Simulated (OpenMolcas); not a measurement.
# GeNH$_{4}$Cl: single-point calculation

System: GeNH$_{4}$Cl.
Method: HF/cc-pVDZ, RHF (OpenMolcas 26.06).

A bond length was changed on purpose from its optimised value.

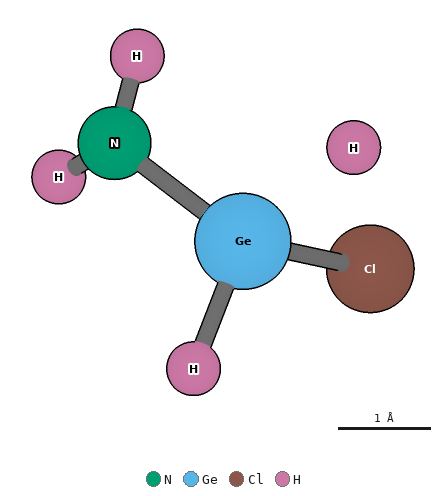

**Figure 1.** The structure as given in the input (ball-and-stick view, seen at a tilt). Sticks mark near contacts.

### Results in brief

| quantity | value |
| --- | --- |
| outcome | converged |
| total energy | −2591.590096 hartree |
| basis functions | 79 |
| HOMO | −10.37 eV |
| LUMO | 1.44 eV |
| dipole moment | 2.32 debye |
| hardware | 1 thread of Intel Xeon @ 2.50GHz (Skylake/Cascade Lake), 160 GiB of memory available, shared host |
| wall time | 7.8 s |
| peak memory | 0.44 GiB |

### Input file
```
* ClGeH4N Hartree-Fock
>>> EXPORT MOLCAS_PRINT=2

&GATEWAY
  BasLib = $CurrDir
  Coord
  7
  bohr
  N     -2.72700897     0.91934987    -0.60619957
  Ge    -0.13279294    -0.04856785     1.42695676
  Cl    -0.48314817    -3.93743524     2.71442717
  H     -4.44288029     0.94070378     0.23113807
  H     -2.85173089    -0.02702497    -2.25970993
  H     -0.17172130     1.57962018     3.81557058
  H      3.55306306     0.11584021    -0.85151059
  Basis = cc-pVDZ
  Group = NoSym

&SEWARD

&SCF
  Thresholds = 1e-10 1e-07 1e-07 1e-05
  PrOrbitals = 0
```

Launched with:
```bash
export MOLCAS_MEM=1860
pymolcas run.input > run.log
```

### Output
```
--- Start Module: gateway ---

                                              &GATEWAY

                       available to each process: 1.9 GB of memory, 1 thread

 Basis Set     1 Label: N.CC-PVDZ
 Basis set is read from library:.
 basistype.tbl is not found

 Basis Set     2 Label: GE.CC-PVDZ
 Basis set is read from library:.
 basistype.tbl is not found

 Basis Set     3 Label: CL.CC-PVDZ
 Basis set is read from library:.
 basistype.tbl is not found

 Basis Set     4 Label: H.CC-PVDZ
 Basis set is read from library:.
 basistype.tbl is not found

++    Symmetry information:
      ---------------------

                    Character Table for C1

                             E
                    a        1  x, y, xy, Rz, z, xz, Ry, yz, Rx, I
--

++    Basis set information:
      ----------------------

      Basis set label: N.CC-PVDZ.........

      Electronic valence basis set:
      ------------------
      Associated Effective Charge   7.000000 au
      Associated Actual Charge      7.000000 au
      Nuclear Model: Point charge

      Shell  nPrim  nBasis  Cartesian Spherical Contaminant
         s       9       3        X
         p       4       2        X
         d       1       1                 X

      Basis set label: GE.CC-PVDZ.........

      Electronic valence basis set:
      ------------------
      Associated Effective Charge  32.000000 au
      Associated Actual Charge     32.000000 au
      Nuclear Model: Point charge

      Shell  nPrim  nBasis  Cartesian Spherical Contaminant
         s      14       5        X
         p      11       4        X
         d       6       2                 X

      Basis set label: CL.CC-PVDZ.........

      Electronic valence basis set:
      ------------------
      Associated Effective Charge  17.000000 au
      Associated Actual Charge     17.000000 au
      Nuclear Model: Point charge

      Shell  nPrim  nBasis  Cartesian Spherical Contaminant
         s      12       4        X
         p       8       3        X
         d       1       1                 X

      Basis set label: H.CC-PVDZ.........

      Electronic valence basis set:
      ------------------
      Associated Effective Charge   1.000000 au
      Associated Actual Charge      1.000000 au
      Nuclear Model: Point charge

      Shell  nPrim  nBasis  Cartesian Spherical Contaminant
         s       4       2        X
         p       1       1        X
--

++    Molecular structure info:
      -------------------------

                    ************************************************
                    **** Cartesian Coordinates / bohr, angstrom ****
                    ************************************************

     Center  Label                x              y              z                     x              y              z
        1      N1              -2.727009       0.919350      -0.606200             -1.443071       0.486499      -0.320787
        2      GE2             -0.132793      -0.048568       1.426957             -0.070271      -0.025701       0.755113
        3      CL3             -0.483148      -3.937435       2.714427             -0.255671      -2.083601       1.436413
        4      H4              -4.442880       0.940704       0.231138             -2.351071       0.497799       0.122313
        5      H5              -2.851731      -0.027025      -2.259710             -1.509071      -0.014301      -1.195787
        6      H6              -0.171721       1.579620       3.815571             -0.090871       0.835899       2.019113
        7      H7               3.553063       0.115840      -0.851511              1.880200       0.061300      -0.450600

                    ***************************************
                    *    InterNuclear Distances / bohr    *
                    ***************************************

               1 N1            2 GE2           3 CL3           4 H4            5 H5            6 H6
    1 N1       0.000000
    2 GE2      3.435192        0.000000
    3 CL3      6.296811        4.111401        0.000000
    4 H4       1.909399        4.580993        6.755919        0.000000
    5 H5       1.909261        4.580895        6.756000        3.110077        0.000000
    6 H6       5.149515        2.891018        5.634483        5.612412        6.831749        0.000000
    7 H7       6.336017        4.336355        6.740620        8.110958        6.559331        6.148034

               7 H7
    7 H7       0.000000

                    *******************************************
                    *    InterNuclear Distances / angstrom    *
                    *******************************************

               1 N1            2 GE2           3 CL3           4 H4            5 H5            6 H6
    1 N1       0.000000
    2 GE2      1.817825        0.000000
    3 CL3      3.332129        2.175660        0.000000
    4 H4       1.010410        2.424157        3.575078        0.000000
    5 H5       1.010337        2.424105        3.575121        1.645782        0.000000
    6 H6       2.725006        1.529861        2.981640        2.969961        3.615206        0.000000
    7 H7       3.352876        2.294700        3.566982        4.292134        3.471048        3.253399

               7 H7
    7 H7       0.000000

                    **************************************
                    *    Valence Bond Angles / degree    *
                    **************************************
                          Atom centers                 Phi
                      4 H4       1 N1       5 H5       109.06
--

            Nuclear Potential Energy            270.29281141 au

--- Stop Module: gateway /rc=_RC_ALL_IS_WELL_ ---

--- Start Module: seward ---

                                              &SEWARD

                       available to each process: 1.9 GB of memory, 1 thread

               SEWARD will generate:
                  Multipole Moment integrals up to order  2
                  Kinetic Energy integrals
                  Nuclear Attraction integrals (point charge)
                  One-Electron Hamiltonian integrals
                  Velocity integrals
                  Orbital angular momentum around ( -0.5424  -0.9909   1.5195 )
                  Velocity quadrupole around ( -0.5424  -0.9909   1.5195 )
                  Two-Electron Repulsion integrals

                   Integrals are discarded if absolute value <: 1.00E-14
                   Integral cutoff threshold is set to       <: 1.00E-16

            Nuclear Potential Energy            270.29281141 au

      Basis set specifications :
      Symmetry species         a
      Basis functions           79

--- Stop Module: seward /rc=_RC_ALL_IS_WELL_ ---
--- Module seward spent 3 seconds ---

--- Start Module: scf ---

                                                &SCF

                       available to each process: 1.9 GB of memory, 1 thread

++    Input section:
      --------------

      Header of the integral files:

      Cartesian coordinates in angstrom:
      -----------------------------------------------------
      No.  Label        X            Y            Z
      -----------------------------------------------------
       1   N1        -1.44307100   0.48649900  -0.32078700
       2   GE2       -0.07027100  -0.02570100   0.75511300
       3   CL3       -0.25567100  -2.08360100   1.43641300
       4   H4        -2.35107100   0.49779900   0.12231300
       5   H5        -1.50907100  -0.01430100  -1.19578700
       6   H6        -0.09087100   0.83589900   2.01911300
       7   H7         1.88020000   0.06130000  -0.45060000
      -----------------------------------------------------
      Nuclear repulsion energy =  270.29281141
--

++    Orbital specifications:
      -----------------------

      Symmetry species               1
                                     a
      Frozen orbitals                0
      Occupied orbitals             30
      Secondary orbitals            49
      Deleted orbitals               0
      Total number of orbitals      79
      Number of basis functions     79
--

      Molecular charge                           0.000

++    Optimization specifications:
      ----------------------------

      SCF Algorithm: Conventional
      Minimized density differences are used
      Number of density matrices in core                 5
      Maximum number of NDDO SCF iterations            400
      Maximum number of HF SCF iterations              400
      Threshold for SCF energy change             1.00E-10
      Threshold for density matrix                1.00E-07
      Threshold for Fock matrix                   1.00E-07
      Threshold for linear dependence             1.00E-09
      Threshold at which DIIS is turned on        1.50E-01
      Maximum depth in the DIIS procedure                5
      Maximum depth in the BFGS Hessian update          30
      Threshold at which QNR/C2DIIS is turned on  7.50E-02
      Threshold for Norm(delta) (QNR/C2DIIS)      1.00E-05
      All orbitals punched on: SCFORB
--

      Input vectors read from INPORB
      Orbital file label: *Guess orbitals

++ Convergence information
                                   SCF        iterations: Energy and convergence statistics

Iter     Tot. SCF        One-elec.       Two-elec.     Energy      Max Dij or  Max Fij      DNorm      TNorm      AccCon     Time
         Energy          Energy          Energy        Change      Delta Norm                                                in Sec.

 The total and one-electron energies are shifted by a value of      2000. a.u.

   1  -591.180398331 -2134.534614799  1273.061405059   0.00E+00    4.37E-01*   2.30E-01*    1.11E+01   3.14E+02   None         0.
   2  -591.541958934 -2147.753451973  1285.918681629  -3.62E-01*   1.22E-01*   4.67E-02*    4.06E+00   3.15E+02   EDIIS        0.
   3  -591.579670163 -2142.839878334  1280.967396762  -3.77E-02*   2.51E-02*   1.33E-02*    1.25E+00   3.15E+02   c2DIIS       0.
   4  -591.589537918 -2144.092426043  1282.210076715  -9.87E-03*   1.38E-02*   6.44E-03*    2.26E-01   3.15E+02   QNRc2DIIS    0.
   5  -591.589981003 -2144.189728702  1282.306936289  -4.43E-04*   8.23E-03*   2.80E-03*    7.65E-02   3.15E+02   QNRc2DIIS    0.
   6  -591.590091113 -2144.167904148  1282.285001625  -1.10E-04*   1.49E-03*   3.16E-04*    1.85E-02   3.15E+02   QNRc2DIIS    0.
   7  -591.590095029 -2144.159323328  1282.276416889  -3.92E-06*   1.08E-03*   1.22E-04*    6.11E-03   3.15E+02   QNRc2DIIS    0.
   8  -591.590095934 -2144.163840715  1282.280933371  -9.05E-07*   1.11E-04*   2.56E-05*    2.76E-03   3.15E+02   QNRc2DIIS    0.
   9  -591.590095960 -2144.162510988  1282.279603618  -2.58E-08*   5.04E-05*   9.32E-06*    5.45E-04   3.15E+02   QNRc2DIIS    0.
  10  -591.590095963 -2144.162471813  1282.279564441  -3.15E-09*   7.43E-06    1.80E-06*    1.16E-04   3.15E+02   QNRc2DIIS    0.
  11  -591.590095963 -2144.162663067  1282.279755695  -8.05E-11    2.13E-06    5.25E-07*    6.34E-05   3.15E+02   QNRc2DIIS    0.
  12  -591.590095963 -2144.162591604  1282.279684231  -1.00E-11    1.00E-06    1.60E-07*    3.14E-04   3.15E+02   QNRc2DIIS    0.
  13  -591.590095963 -2144.162607127  1282.279699754   4.55E-13*   1.75E-07    2.68E-08     1.32E-03   3.15E+02   QNRc2DIIS    0.
  14  -591.590095963 -2144.162606056  1282.279698683   4.55E-13*   4.16E-08    9.78E-09     2.15E-03   3.15E+02   QNRc2DIIS    0.
  15  -591.590095963 -2144.162606319  1282.279698947  -2.27E-12    8.72E-09    1.73E-09     9.03E-03   3.15E+02   QNRc2DIIS    0.

       Convergence after  15 Iterations
--

 *****************************************************************************************************************************
 *                                             SCF/KS-DFT Program, Final results                                             *
 *                                                       Final Results                                                       *
 *****************************************************************************************************************************

::    Total SCF energy                              -2591.5900959631
      One-electron energy                           -4144.1626063193
      Two-electron energy                            1282.2796989465
      Nuclear repulsion energy                        270.2928114097
      Kinetic energy (interpolated)                  2590.4365179282
      Virial theorem                                    1.0004453219
      Total spin, S(S+1)                                0.0000000000
      Total spin, S                                     0.0000000000
      Max non-diagonal density matrix element           0.0000000059
      Max non-diagonal Fock matrix element              0.0000000007

      No orbitals printed

++    Molecular charges:
      ------------------

      Mulliken charges per centre
      ---------------------------

                N1      GE2     CL3     H4      H5      H6      H7
      Total    7.4660 31.2492 17.3563  0.8667  0.8616  1.0694  1.1308

      N-E     -0.4660  0.7508 -0.3563  0.1333  0.1384 -0.0694 -0.1308

      Total electronic charge=   60.000000

      Total            charge=   -0.000000
--

++    Molecular properties:
      ---------------------

      Charge (e):
                      =   -0.0000
      Dipole Moment (debye):
      Origin of the operator (angstrom)=   -0.2870   -0.5244    0.8041
                   X= -1.9211E+00               Y=  1.2759E+00               Z= -2.2264E-01           Total=  2.3170E+00
      Quadrupole Moment (debye*angstrom):
      Origin of the operator (angstrom)=   -0.2870   -0.5244    0.8041
                  XX= -3.7391E+01              XY= -2.8186E-01              XZ=  2.1329E+00              YY= -4.3089E+01
                  YZ=  3.2282E+00              ZZ= -3.7874E+01
      In traceless form (debye*angstrom)
                  XX=  3.0904E+00              XY= -4.2279E-01              XZ=  3.1993E+00              YY= -5.4563E+00
                  YZ=  4.8423E+00              ZZ=  2.3659E+00
--

--- Stop Module: scf /rc=_RC_ALL_IS_WELL_ ---
--- Module scf spent 3 seconds ---

.##################.
.# Happy landing! #.
.##################.

    Timing: Wall=7.35 User=5.89 System=1.38
```

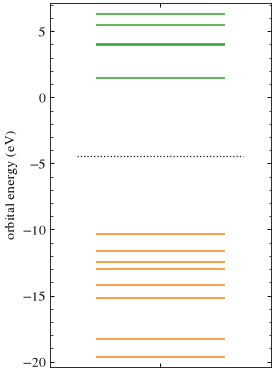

**Figure 2.** Orbital energies near the frontier; the dotted line parts filled from empty levels, and levels within 0.02 eV of each other stand side by side. Highest filled −10.37 eV, lowest empty 1.44 eV, 11.81 eV apart.

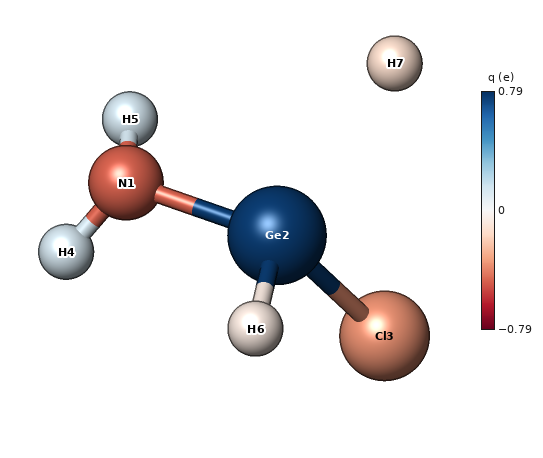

**Figure 3.** Mulliken charges, as the colour of each atom (ball-and-stick view, seen at a tilt; atoms are numbered from 1 in the order of the input). By element: N −0.47, Ge +0.75, Cl −0.36 and H −0.13 to +0.14 e.
